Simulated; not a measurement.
# ZnC$_{64}$: nudged elastic band (part 1 of 3)

System: ZnC$_{64}$ (defect cell, 65 atoms in the cell).
Method: DFT, PBEsol, PAW, plane waves.

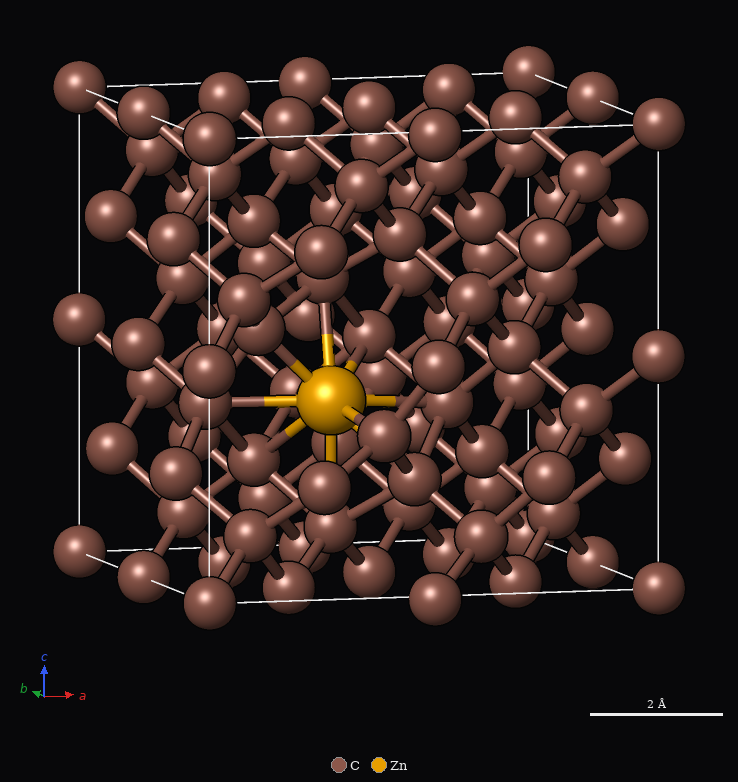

The structure as given in the input (ball-and-stick view of the cell of the calculation, seen slightly off an axis). An atom can appear more than once, as a periodic image.

**Input file**
```yaml
crystal:
  lattice:
    - [7.107606, 0.000000, 0.000000]
    - [0.000000, 7.107606, 0.000000]
    - [0.000000, 0.000000, 7.107606]
  atoms:
    - { symbol: C, position: [0.001512, 0.001918, 0.000367] }
    - { symbol: C, position: [0.000291, 0.001140, 0.500162] }
    - { symbol: C, position: [0.999070, 0.501120, 0.001231] }
    - { symbol: C, position: [0.989985, 0.510395, 0.502828] }
    - { symbol: C, position: [0.502076, 0.997077, 0.993438] }
    - { symbol: C, position: [0.508348, 0.991919, 0.494316] }
    - { symbol: C, position: [0.501649, 0.502444, 0.996074] }
    - { symbol: C, position: [0.504353, 0.510506, 0.503161] }
    - { symbol: C, position: [0.128097, 0.126635, 0.127135] }
    - { symbol: C, position: [0.113129, 0.123247, 0.636499] }
    - { symbol: C, position: [0.124455, 0.628686, 0.122935] }
    - { symbol: C, position: [0.123206, 0.631141, 0.626685] }
    - { symbol: C, position: [0.639592, 0.118167, 0.110202] }
    - { symbol: C, position: [0.623426, 0.126358, 0.621907] }
    - { symbol: C, position: [0.626553, 0.625232, 0.123624] }
    - { symbol: C, position: [0.627552, 0.628808, 0.626097] }
    - { symbol: C, position: [0.249416, 0.250293, 0.998189] }
    - { symbol: C, position: [0.191812, 0.285115, 0.553882] }
    - { symbol: C, position: [0.250861, 0.750880, 0.997207] }
    - { symbol: C, position: [0.249489, 0.754221, 0.500035] }
    - { symbol: C, position: [0.754233, 0.249815, 0.995069] }
    - { symbol: C, position: [0.751803, 0.250542, 0.499932] }
    - { symbol: C, position: [0.751222, 0.750866, 0.998528] }
    - { symbol: C, position: [0.752800, 0.750574, 0.498752] }
    - { symbol: C, position: [0.378973, 0.374763, 0.111954] }
    - { symbol: C, position: [0.364384, 0.384555, 0.647604] }
    - { symbol: C, position: [0.375105, 0.870760, 0.117894] }
    - { symbol: C, position: [0.376128, 0.877786, 0.622674] }
    - { symbol: C, position: [0.876179, 0.375913, 0.124573] }
    - { symbol: C, position: [0.871426, 0.377554, 0.628432] }
    - { symbol: C, position: [0.879419, 0.874885, 0.124239] }
    - { symbol: C, position: [0.875094, 0.877201, 0.624028] }
    - { symbol: C, position: [0.254499, 0.992556, 0.242111] }
    - { symbol: C, position: [0.249729, 0.000856, 0.748656] }
    - { symbol: C, position: [0.247210, 0.509445, 0.245415] }
    - { symbol: C, position: [0.247006, 0.510028, 0.759623] }
    - { symbol: C, position: [0.756048, 0.996888, 0.247189] }
    - { symbol: C, position: [0.749548, 0.001930, 0.748086] }
    - { symbol: C, position: [0.753715, 0.502749, 0.248026] }
    - { symbol: C, position: [0.748303, 0.501208, 0.750595] }
    - { symbol: C, position: [0.412789, 0.080887, 0.338314] }
    - { symbol: C, position: [0.375239, 0.124374, 0.873365] }
    - { symbol: C, position: [0.376221, 0.633287, 0.374014] }
    - { symbol: C, position: [0.374947, 0.630494, 0.876166] }
    - { symbol: C, position: [0.876312, 0.124595, 0.374973] }
    - { symbol: C, position: [0.873515, 0.126164, 0.877302] }
    - { symbol: C, position: [0.873950, 0.631325, 0.375204] }
    - { symbol: C, position: [0.875113, 0.626412, 0.875037] }
    - { symbol: C, position: [0.998524, 0.251368, 0.252205] }
    - { symbol: C, position: [0.992720, 0.248834, 0.757385] }
    - { symbol: C, position: [0.001745, 0.752324, 0.250077] }
    - { symbol: C, position: [0.999154, 0.753854, 0.750372] }
    - { symbol: C, position: [0.523679, 0.231140, 0.225380] }
    - { symbol: C, position: [0.497154, 0.251066, 0.750799] }
    - { symbol: C, position: [0.502759, 0.750231, 0.246995] }
    - { symbol: C, position: [0.499773, 0.752252, 0.748199] }
    - { symbol: C, position: [0.101957, 0.383757, 0.386681] }
    - { symbol: C, position: [0.121827, 0.377170, 0.879062] }
    - { symbol: C, position: [0.127450, 0.877976, 0.374381] }
    - { symbol: C, position: [0.126380, 0.877099, 0.874887] }
    - { symbol: C, position: [0.638589, 0.375782, 0.371370] }
    - { symbol: C, position: [0.625664, 0.375738, 0.873622] }
    - { symbol: C, position: [0.632404, 0.870357, 0.374547] }
    - { symbol: C, position: [0.626097, 0.874978, 0.871090] }
    - { symbol: Zn, position: [0.361382, 0.311023, 0.391607] }
  symmetry: { detect: false }
kpoints:
  mp_grid: { grid: [1, 1, 1], shift: [0.25, 0.25, 0.25] }
hamiltonian:
  xc: pbesol
scf:
  occupations: { method: fermi_dirac, width: 0.01 }
neb:
  images: 5
  f_tol: 0.06
  max_iterations: 90
  relax_end_points: true
  final_atoms:
    - { symbol: C, position: [0.001512, 0.001918, 0.000367] }
    - { symbol: C, position: [0.000291, 0.001140, 0.500162] }
    - { symbol: C, position: [0.999070, 0.501120, 0.001231] }
    - { symbol: C, position: [0.989985, 0.510395, 0.502828] }
    - { symbol: C, position: [0.502076, 0.997077, 0.993438] }
    - { symbol: C, position: [0.508348, 0.991919, 0.494316] }
    - { symbol: C, position: [0.501649, 0.502444, 0.996074] }
    - { symbol: C, position: [0.504353, 0.510506, 0.503161] }
    - { symbol: C, position: [0.128097, 0.126635, 0.127135] }
    - { symbol: C, position: [0.113129, 0.123247, 0.636499] }
    - { symbol: C, position: [0.124455, 0.628686, 0.122935] }
    - { symbol: C, position: [0.123206, 0.631141, 0.626685] }
    - { symbol: C, position: [0.639592, 0.118167, 0.110202] }
    - { symbol: C, position: [0.623426, 0.126358, 0.621907] }
    - { symbol: C, position: [0.626553, 0.625232, 0.123624] }
    - { symbol: C, position: [0.627552, 0.628808, 0.626097] }
    - { symbol: C, position: [0.249416, 0.250293, 0.998189] }
    - { symbol: C, position: [0.191812, 0.285115, 0.553882] }
    - { symbol: C, position: [0.250861, 0.750880, 0.997207] }
    - { symbol: C, position: [0.249489, 0.754221, 0.500035] }
    - { symbol: C, position: [0.754233, 0.249815, 0.995069] }
    - { symbol: C, position: [0.751803, 0.250542, 0.499932] }
    - { symbol: C, position: [0.751222, 0.750866, 0.998528] }
    - { symbol: C, position: [0.752800, 0.750574, 0.498752] }
    - { symbol: C, position: [0.378973, 0.374763, 0.111954] }
    - { symbol: C, position: [0.364384, 0.384555, 0.647604] }
    - { symbol: C, position: [0.375105, 0.870760, 0.117894] }
    - { symbol: C, position: [0.376128, 0.877786, 0.622674] }
    - { symbol: C, position: [0.876179, 0.375913, 0.124573] }
    - { symbol: C, position: [0.871426, 0.377554, 0.628432] }
    - { symbol: C, position: [0.879419, 0.874885, 0.124239] }
    - { symbol: C, position: [0.875094, 0.877201, 0.624028] }
    - { symbol: C, position: [0.254499, 0.992556, 0.242111] }
    - { symbol: C, position: [0.249729, 0.000856, 0.748656] }
    - { symbol: C, position: [0.247210, 0.509445, 0.245415] }
    - { symbol: C, position: [0.247006, 0.510028, 0.759623] }
    - { symbol: C, position: [0.756048, 0.996888, 0.247189] }
    - { symbol: C, position: [0.749548, 0.001930, 0.748086] }
    - { symbol: C, position: [0.753715, 0.502749, 0.248026] }
    - { symbol: C, position: [0.748303, 0.501208, 0.750595] }
    - { symbol: C, position: [0.412789, 0.080887, 0.338314] }
    - { symbol: C, position: [0.375239, 0.124374, 0.873365] }
    - { symbol: C, position: [0.376221, 0.633287, 0.374014] }
    - { symbol: C, position: [0.374947, 0.630494, 0.876166] }
    - { symbol: C, position: [0.876312, 0.124595, 0.374973] }
    - { symbol: C, position: [0.873515, 0.126164, 0.877302] }
    - { symbol: C, position: [0.873950, 0.631325, 0.375204] }
    - { symbol: C, position: [0.875113, 0.626412, 0.875037] }
    - { symbol: C, position: [0.998524, 0.251368, 0.252205] }
    - { symbol: C, position: [0.992720, 0.248834, 0.757385] }
    - { symbol: C, position: [0.001745, 0.752324, 0.250077] }
    - { symbol: C, position: [0.999154, 0.753854, 0.750372] }
    - { symbol: C, position: [0.523679, 0.231140, 0.225380] }
    - { symbol: C, position: [0.497154, 0.251066, 0.750799] }
    - { symbol: C, position: [0.502759, 0.750231, 0.246995] }
    - { symbol: C, position: [0.499773, 0.752252, 0.748199] }
    - { symbol: C, position: [0.101957, 0.383757, 0.386681] }
    - { symbol: C, position: [0.121827, 0.377170, 0.879062] }
    - { symbol: C, position: [0.127450, 0.877976, 0.374381] }
    - { symbol: C, position: [0.126380, 0.877099, 0.874887] }
    - { symbol: C, position: [0.638589, 0.375782, 0.371370] }
    - { symbol: C, position: [0.625664, 0.375738, 0.873622] }
    - { symbol: C, position: [0.632404, 0.870357, 0.374547] }
    - { symbol: C, position: [0.626097, 0.874978, 0.871090] }
    - { symbol: Zn, position: [0.486382, 0.436023, 0.266607] }
```

Launch command:
```bash
dft run in.yaml --threads 4 --pin off --max-ram 38950MiB --runs-dir r --events-out ev --progress --plain --backend cuda --devices 0, --max-vram 37GiB
```

**Log**
```
Pseudopotentials: kind: paw
Functional definition: PBEsol
  exchange = pbesol_x
  correlation = pbesol_c
parallel-image band execution: 3 concurrent image workers
NEB image 0
Crystal: 65 atoms, lattice volume = 359.062 Å³
Basis set: ecut = 420 eV, 7075 PW (Γ), exchange–correlation on 96×96×96 points (8 copies of the dense FFT grid, shifted against one another)
Bands: 199, of which v1, the nominal top of the filled ones, is band 134 counted from 1 (133 counted from 0)
Symmetry: 1 space group operations
k-points: 1
Non-local potential: C, projectors of the file, l = 0: 2, l = 1: 2, l = 2: 1
Non-local potential: Zn, projectors of the file, l = 0: 2, l = 1: 2, l = 2: 3, l = 3: 1
PAW form: soft (Blöchl's): semilocal exchange-correlation on the pseudo side does not see the compensation charge
PAW frozen core: C, regenerated for the run's functional, and the local potential with it (the file was generated under x = pbe(κ = 0.804, μ = 0.2195149727645171), c = pbe(β = 0.06672455060314922))
PAW frozen core: Zn, regenerated for the run's functional, and the local potential with it (the file was generated under x = pbe(κ = 0.804, μ = 0.2195149727645171), c = pbe(β = 0.06672455060314922))
PAW one-centre angular grid: C, 110 points (default); XC on 64 Gauss nodes
PAW one-centre angular grid: Zn, 590 points (default); XC on 64 Gauss nodes
Initial density: superposition of atomic densities (neutral atoms: chi_scale 0, normalization atom), corrected by the library's trained network
Initial wavefunctions: pseudopotential atomic-orbital guess
Functional: x = pbesol(κ = 0.804, μ = 0.12345679012345678), c = pbesol(β = 0.046)
SCF iter   1: F=—  HF=-19048.356505 eV  |F-HF|=—  |Δ(HF+E_count)|=         —  Δρ=2.62e-2  dr2=3.82e0  ethr=1.77e-3  ⟨swp⟩=7.0  Hψ=868  notcnv=0  defer=21
preconditioner: auto → Resta (q_TF=auto, 2.598 Å⁻¹)  ε∞=4.6  [insulator: Δε(μ)=2.721 eV  Ē_g=17.008 eV  σ=0.010 eV  W_gap=1.00  n_scr=92 (ndim 8)  ℏωp=32.1 eV  f_vac=0.000  D(μ)=0.00/eV (n_scr^D=0)  ε∞_Penn≈4.6]
SCF iter   2: F=—  HF=-19047.461885 eV  |F-HF|=—  |Δ(HF+E_count)|=   8.95e-1  Δρ=1.01e-2  dr2=3.50e-1  ethr=1.43e-3  ⟨swp⟩=2.0  Hψ=255  notcnv=0  defer=59
SCF iter   3: F=—  HF=-19047.354816 eV  |F-HF|=—  |Δ(HF+E_count)|=   1.07e-1  Δρ=4.93e-3  dr2=6.51e-2  ethr=1.31e-4  ⟨swp⟩=2.0  Hψ=334  notcnv=0  defer=59
SCF iter   4: F=—  HF=-19047.336194 eV  |F-HF|=—  |Δ(HF+E_count)|=   1.86e-2  Δρ=2.51e-3  dr2=1.14e-2  ethr=2.43e-5  ⟨swp⟩=3.0  Hψ=250  notcnv=0  defer=59
SCF iter   5: F=—  HF=-19047.330890 eV  |F-HF|=—  |Δ(HF+E_count)|=   5.30e-3  Δρ=6.65e-4  dr2=8.96e-4  ethr=4.27e-6  ⟨swp⟩=2.0  Hψ=249  notcnv=0  defer=59
SCF iter   6: F=—  HF=-19047.332506 eV  |F-HF|=—  |Δ(HF+E_count)|=   1.62e-3  Δρ=1.73e-4  dr2=7.07e-5  ethr=3.34e-7  ⟨swp⟩=2.0  Hψ=224  notcnv=0  defer=59
SCF iter   7: F=—  HF=-19047.333223 eV  |F-HF|=—  |Δ(HF+E_count)|=   7.17e-4  Δρ=2.36e-5  dr2=1.05e-6  ethr=2.64e-8  ⟨swp⟩=2.0  Hψ=243  notcnv=0  defer=59
SCF iter   8: F=—  HF=-19047.333225 eV  |F-HF|=—  |Δ(HF+E_count)|=   1.30e-6  Δρ=1.34e-5  dr2=3.97e-7  ethr=3.73e-11  ⟨swp⟩=5.0  Hψ=613  notcnv=0
SCF iter   9: F=-19047.333225 eV  HF=-19047.333225 eV  |F-HF|=9.29e-9  |Δ(HF+E_count)|=   2.63e-8  Δρ=2.54e-6  dr2=2.13e-8  ethr=3.73e-11  ⟨swp⟩=3.0  Hψ=694  notcnv=0
SCF 1 converged in 9 iterations: F = -19047.333225 eV  dr2 = 2.13e-8
  greatest PAW one-centre occupation: 0.988 electrons in one spin orbital (limit 2), on the Zn atom at site 64 (counted from 0), in its partial waves of l = 2
NSCF: frozen V_eff on 1 k-points
NEB image 6
SCF iter   1: F=—  HF=-19031.578249 eV  |F-HF|=—  |Δ(HF+E_count)|=         —  Δρ=3.69e-2  dr2=7.51e0  ethr=1.77e-3  ⟨swp⟩=7.0  Hψ=876  notcnv=0  defer=20
preconditioner: auto → Resta (q_TF=auto, 2.598 Å⁻¹)  ε∞=4.5  [insulator: Δε(μ)=2.195 eV  Ē_g=17.159 eV  σ=0.010 eV  W_gap=1.00  n_scr=92 (ndim 8)  ℏωp=32.1 eV  f_vac=0.000  D(μ)=0.00/eV (n_scr^D=0)  ε∞_Penn≈4.5]
SCF iter   2: F=—  HF=-19029.880240 eV  |F-HF|=—  |Δ(HF+E_count)|=    1.70e0  Δρ=1.32e-2  dr2=5.35e-1  ethr=1.77e-3  ⟨swp⟩=2.0  Hψ=270  notcnv=0  defer=59
SCF iter   3: F=—  HF=-19029.729414 eV  |F-HF|=—  |Δ(HF+E_count)|=   1.51e-1  Δρ=6.17e-3  dr2=8.79e-2  ethr=2.00e-4  ⟨swp⟩=3.0  Hψ=358  notcnv=0  defer=59
SCF iter   4: F=—  HF=-19029.717429 eV  |F-HF|=—  |Δ(HF+E_count)|=   1.20e-2  Δρ=3.64e-3  dr2=3.61e-2  ethr=3.28e-5  ⟨swp⟩=3.0  Hψ=286  notcnv=0  defer=59
SCF iter   5: F=—  HF=-19029.699574 eV  |F-HF|=—  |Δ(HF+E_count)|=   1.79e-2  Δρ=6.14e-4  dr2=9.77e-4  ethr=1.35e-5  ⟨swp⟩=3.0  Hψ=286  notcnv=0  defer=59
SCF iter   6: F=—  HF=-19029.701074 eV  |F-HF|=—  |Δ(HF+E_count)|=   1.50e-3  Δρ=3.30e-4  dr2=2.28e-4  ethr=3.65e-7  ⟨swp⟩=2.0  Hψ=280  notcnv=0  defer=59
SCF iter   7: F=—  HF=-19029.701038 eV  |F-HF|=—  |Δ(HF+E_count)|=   3.67e-5  Δρ=4.58e-5  dr2=7.28e-6  ethr=8.50e-8  ⟨swp⟩=2.0  Hψ=274  notcnv=0  defer=59
SCF iter   8: F=—  HF=-19029.701748 eV  |F-HF|=—  |Δ(HF+E_count)|=   7.11e-4  Δρ=1.79e-5  dr2=7.01e-7  ethr=2.72e-9  ⟨swp⟩=2.0  Hψ=333  notcnv=0  defer=59
SCF iter   9: F=—  HF=-19029.701749 eV  |F-HF|=—  |Δ(HF+E_count)|=   4.28e-7  Δρ=5.71e-6  dr2=1.18e-7  ethr=3.73e-11  ⟨swp⟩=5.0  Hψ=672  notcnv=0
NSCF: frozen V_eff on 1 k-points
NEB end point (image 0): max|allowed force component| = 2.880e-2 eV/Å (the criterion of neb.relax_end_points is 1.200e-2)
NEB end point (image 6): max|allowed force component| = 2.265e1 eV/Å (the criterion of neb.relax_end_points is 1.200e-2)
NEB image 0, for its relaxation
Initial density: handed on by an earlier stage of this run
Initial wavefunctions: those handed on with the density
preconditioner: auto → Resta (q_TF=auto, 2.598 Å⁻¹)  ε∞=4.6  [insulator: Δε(μ)=1.648 eV  Ē_g=16.952 eV  σ=0.010 eV  W_gap=1.00  n_scr=92 (ndim 8)  ℏωp=32.1 eV  f_vac=0.000  D(μ)=0.00/eV (n_scr^D=0)  ε∞_Penn≈4.6]
NEB image 0, for its relaxation
preconditioner: auto → Resta (q_TF=auto, 2.598 Å⁻¹)  ε∞=4.6  [insulator: Δε(μ)=1.647 eV  Ē_g=16.952 eV  σ=0.010 eV  W_gap=1.00  n_scr=92 (ndim 8)  ℏωp=32.1 eV  f_vac=0.000  D(μ)=0.00/eV (n_scr^D=0)  ε∞_Penn≈4.6]
NEB image 0, for its relaxation
preconditioner: auto → Resta (q_TF=auto, 2.598 Å⁻¹)  ε∞=4.6  [insulator: Δε(μ)=1.645 eV  Ē_g=16.952 eV  σ=0.010 eV  W_gap=1.00  n_scr=92 (ndim 8)  ℏωp=32.1 eV  f_vac=0.000  D(μ)=0.00/eV (n_scr^D=0)  ε∞_Penn≈4.6]
NEB image 0, for its relaxation
preconditioner: auto → Resta (q_TF=auto, 2.598 Å⁻¹)  ε∞=4.6  [insulator: Δε(μ)=1.644 eV  Ē_g=16.952 eV  σ=0.010 eV  W_gap=1.00  n_scr=92 (ndim 8)  ℏωp=32.1 eV  f_vac=0.000  D(μ)=0.00/eV (n_scr^D=0)  ε∞_Penn≈4.6]
NEB image 0, for its relaxation
NEB image 0
NSCF: frozen V_eff on 1 k-points
NEB end point (image 0): relaxed in 18 SCF iterations, 0.000150 eV lower, largest move of an atom 0.003 Å; not tested for a saddle point
NEB image 6, for its relaxation
preconditioner: auto → Resta (q_TF=auto, 2.598 Å⁻¹)  ε∞=4.5  [insulator: Δε(μ)=0.807 eV  Ē_g=17.110 eV  σ=0.010 eV  W_gap=1.00  n_scr=92 (ndim 8)  ℏωp=32.1 eV  f_vac=0.000  D(μ)=0.00/eV (n_scr^D=0)  ε∞_Penn≈4.5]
NEB image 6, for its relaxation
preconditioner: auto → Resta (q_TF=auto, 2.598 Å⁻¹)  ε∞=4.5  [insulator: Δε(μ)=0.566 eV  Ē_g=17.041 eV  σ=0.010 eV  W_gap=1.00  n_scr=92 (ndim 8)  ℏωp=32.1 eV  f_vac=0.000  D(μ)=0.00/eV (n_scr^D=0)  ε∞_Penn≈4.5]
NEB image 6, for its relaxation
preconditioner: auto → Resta (q_TF=auto, 2.598 Å⁻¹)  ε∞=4.6  [insulator: Δε(μ)=0.452 eV  Ē_g=16.969 eV  σ=0.010 eV  W_gap=1.00  n_scr=92 (ndim 8)  ℏωp=32.1 eV  f_vac=0.000  D(μ)=0.00/eV (n_scr^D=0)  ε∞_Penn≈4.6]
NEB image 6, for its relaxation
preconditioner: auto → Resta (q_TF=auto, 2.598 Å⁻¹)  ε∞=4.6  [insulator: Δε(μ)=0.980 eV  Ē_g=16.953 eV  σ=0.010 eV  W_gap=1.00  n_scr=92 (ndim 8)  ℏωp=32.1 eV  f_vac=0.000  D(μ)=0.00/eV (n_scr^D=0)  ε∞_Penn≈4.6]
NEB image 6, for its relaxation
preconditioner: auto → Resta (q_TF=auto, 2.598 Å⁻¹)  ε∞=4.6  [insulator: Δε(μ)=1.303 eV  Ē_g=16.938 eV  σ=0.010 eV  W_gap=1.00  n_scr=92 (ndim 8)  ℏωp=32.1 eV  f_vac=0.000  D(μ)=0.00/eV (n_scr^D=0)  ε∞_Penn≈4.6]
NEB image 6, for its relaxation
preconditioner: auto → Resta (q_TF=auto, 2.598 Å⁻¹)  ε∞=4.6  [insulator: Δε(μ)=1.613 eV  Ē_g=16.966 eV  σ=0.010 eV  W_gap=1.00  n_scr=92 (ndim 8)  ℏωp=32.1 eV  f_vac=0.000  D(μ)=0.00/eV (n_scr^D=0)  ε∞_Penn≈4.6]
NEB image 6, for its relaxation
preconditioner: auto → Resta (q_TF=auto, 2.598 Å⁻¹)  ε∞=4.6  [insulator: Δε(μ)=1.605 eV  Ē_g=16.957 eV  σ=0.010 eV  W_gap=1.00  n_scr=92 (ndim 8)  ℏωp=32.1 eV  f_vac=0.000  D(μ)=0.00/eV (n_scr^D=0)  ε∞_Penn≈4.6]
NEB image 6, for its relaxation
preconditioner: auto → Resta (q_TF=auto, 2.598 Å⁻¹)  ε∞=4.6  [insulator: Δε(μ)=1.580 eV  Ē_g=16.955 eV  σ=0.010 eV  W_gap=1.00  n_scr=92 (ndim 8)  ℏωp=32.1 eV  f_vac=0.000  D(μ)=0.00/eV (n_scr^D=0)  ε∞_Penn≈4.6]
NEB image 6, for its relaxation
preconditioner: auto → Resta (q_TF=auto, 2.598 Å⁻¹)  ε∞=4.6  [insulator: Δε(μ)=1.577 eV  Ē_g=16.953 eV  σ=0.010 eV  W_gap=1.00  n_scr=92 (ndim 8)  ℏωp=32.1 eV  f_vac=0.000  D(μ)=0.00/eV (n_scr^D=0)  ε∞_Penn≈4.6]
NEB image 6, for its relaxation
preconditioner: auto → Resta (q_TF=auto, 2.598 Å⁻¹)  ε∞=4.6  [insulator: Δε(μ)=1.563 eV  Ē_g=16.952 eV  σ=0.010 eV  W_gap=1.00  n_scr=92 (ndim 8)  ℏωp=32.1 eV  f_vac=0.000  D(μ)=0.00/eV (n_scr^D=0)  ε∞_Penn≈4.6]
NEB image 6, for its relaxation
preconditioner: auto → Resta (q_TF=auto, 2.598 Å⁻¹)  ε∞=4.6  [insulator: Δε(μ)=1.568 eV  Ē_g=16.952 eV  σ=0.010 eV  W_gap=1.00  n_scr=92 (ndim 8)  ℏωp=32.1 eV  f_vac=0.000  D(μ)=0.00/eV (n_scr^D=0)  ε∞_Penn≈4.6]
NEB image 6, for its relaxation
preconditioner: auto → Resta (q_TF=auto, 2.598 Å⁻¹)  ε∞=4.6  [insulator: Δε(μ)=1.569 eV  Ē_g=16.952 eV  σ=0.010 eV  W_gap=1.00  n_scr=92 (ndim 8)  ℏωp=32.1 eV  f_vac=0.000  D(μ)=0.00/eV (n_scr^D=0)  ε∞_Penn≈4.6]
```

Timing: the PBEsol path search behind this (65 atoms in its input) took 2.1 min of wall time on one NVIDIA H100 GPU, with 4 threads of AMD EPYC 7R13. The host was shared, so the time is rough. The program was a development build.
